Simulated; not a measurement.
# BClF2···NH3···HF: what the fields show

```xyz
10

B     0.3494   -1.7248    0.3429
Cl    2.0434   -1.0198    0.3742
F    -0.0016   -2.4942   -0.6776
F    -0.3859   -1.6686    1.4460
H    -0.5453    1.4089   -0.3443
N    -0.9526    0.5525   -0.7360
H     1.3484    1.4511    0.9335
F     0.9852    2.2947    0.9289
H    -0.8856    0.6306   -1.7594
H    -1.9554    0.5697   -0.5085
```

Not at a stationary point (largest force 1.2 eV/Å).

The calculation used an electronic-structure code, RKS revPBE/def2-SVP.

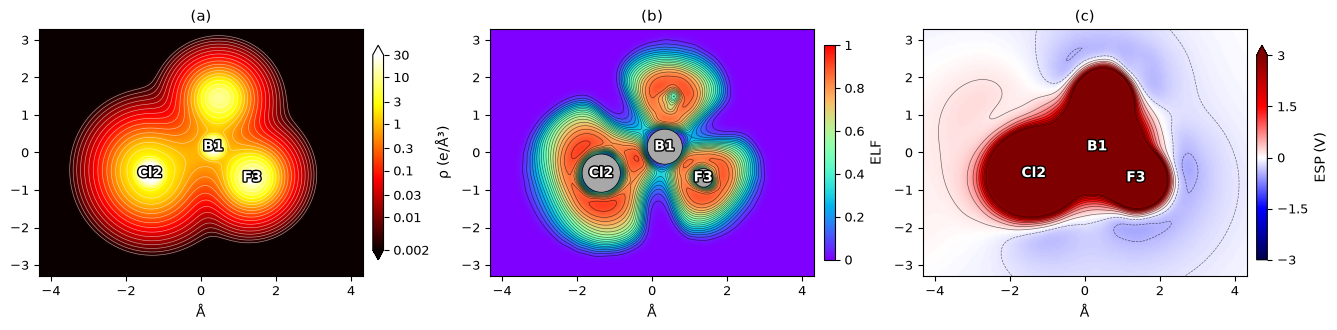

Figure 1. (a) total electron density; (b) ELF; (c) molecular electrostatic potential on the plane of atoms Cl2, B1 and F3. Grey discs cover the atomic cores in the ELF map.

Question: Describe what can be read from this map.

Answer:
- Atoms in the plane: B, Cl and F.
- B–F (1.33 Å): the density is about 2.2 e/Å³ at the midpoint; the ELF peaks at about 0.85 between the atoms, as expected for a shared but strongly polarised pair.
- B–Cl (1.84 Å): ρ at the midpoint is about 1.2 e/Å³, with its minimum of 0.88 e/Å³ about 0.6 Å from B; the ELF peaks at about 0.90 between the atoms, as expected for a polar covalent bond.
- The ELF also peaks beside Cl2, F3 and F4, away from the bonds: lone-pair regions.
- Outside the dense part of the complex the potential is most negative (−0.5 V) near F3.

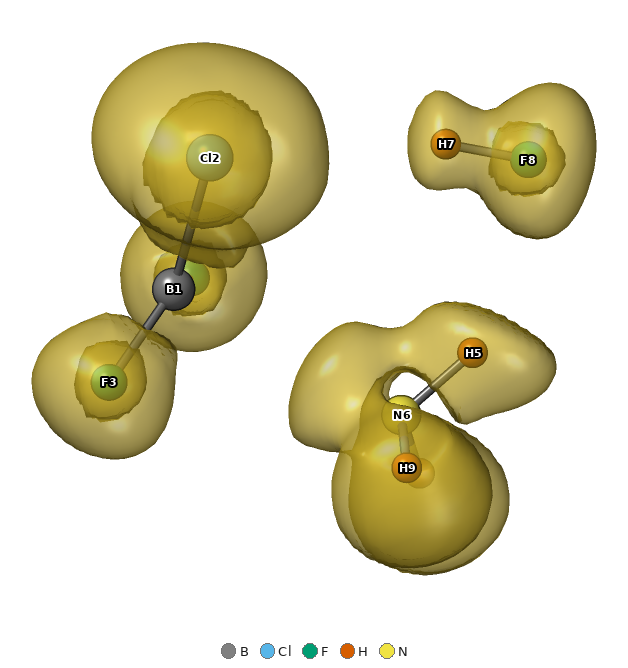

Figure 2. Isosurface of the electron localisation function at 0.75 (yellow), seen across its widest extent. Only the valence region is drawn (cores and ρ < 0.01 e/Å³ removed).

Question: Identify the bonds, lone pairs and shells in this picture.

Answer: The ELF exceeds this value in one region on Cl in which the atom's valence shell and bonds are merged, two regions on F in which the atom's valence shell and bonds are merged, one joined region spread over several atoms (F, H), in which their bonds and any lone pairs are merged and one joined region spread over several atoms (H, N), in which their bonds and any lone pairs are merged. Profiles from the grid: B1···N6 (2.84 Å): the ELF peaks at about 0.95 in the valence shell of N, 0.8 Å from its nucleus, and is about 0.25 at the midpoint.

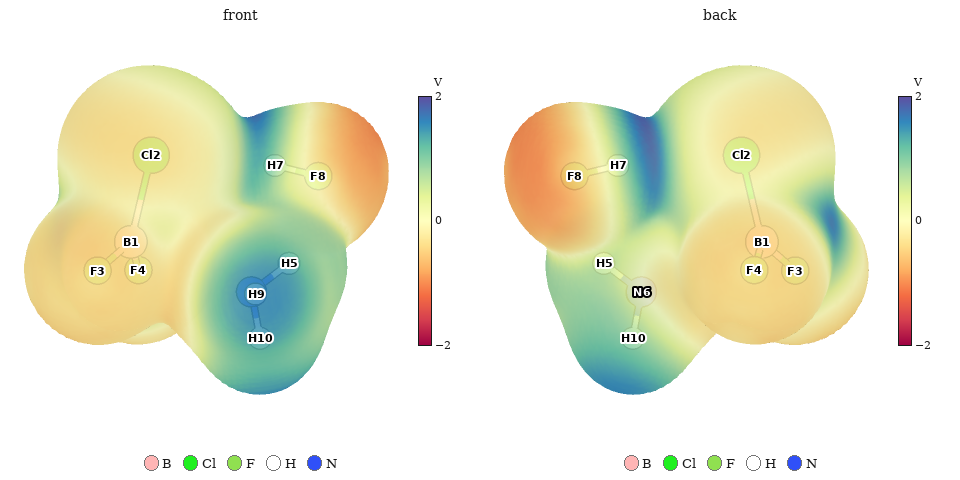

Figure 3. The electrostatic potential painted on the density surface at 0.002 e/bohr³, seen from the front and from behind; the colour scale runs from red (negative) to blue (positive).

Question: Which sites attract a positive test charge, and which a negative one?

Answer: A positive charge is drawn to the negative regions and a negative charge to the positive ones. The most negative region (about −1.0 V) lies over F8, the most positive (about +1.8 V) over H7.

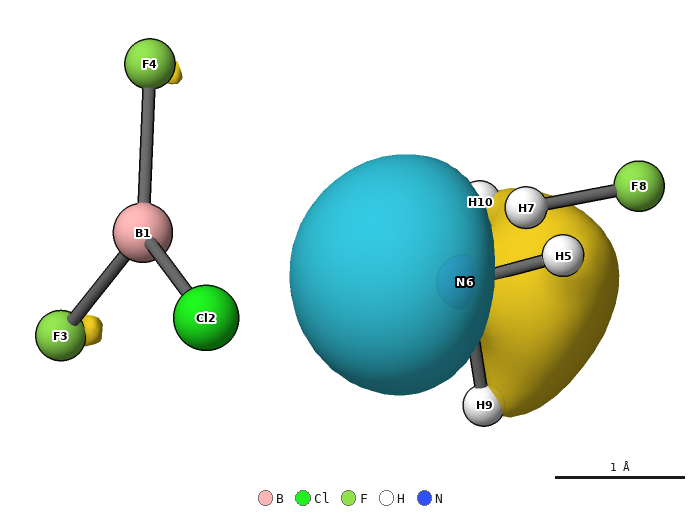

Figure 4. The HOMO at ±0.2 Å⁻³ᐟ² (yellow and cyan are the two phases), seen from one side.

Question: Describe this orbital and give its energy.

Answer: Its weight (Hirshfeld) is mainly on N6 (about 75 %); largely a lone pair of N6. Its energy is −6.48 eV.

The revPBE/def2-SVP relaxation behind this (10 atoms in its input) took 18 s of wall time on 2 threads of Intel Xeon Platinum 8375C (Ice Lake), with a peak memory of 0.17 GiB. Launch command: `dft run input.yaml --threads 2 --pin off --max-ram 3072MiB --backend cpu --events-out ev --progress --plain --runs-dir out`. The host was shared with other jobs. The program was a development build.
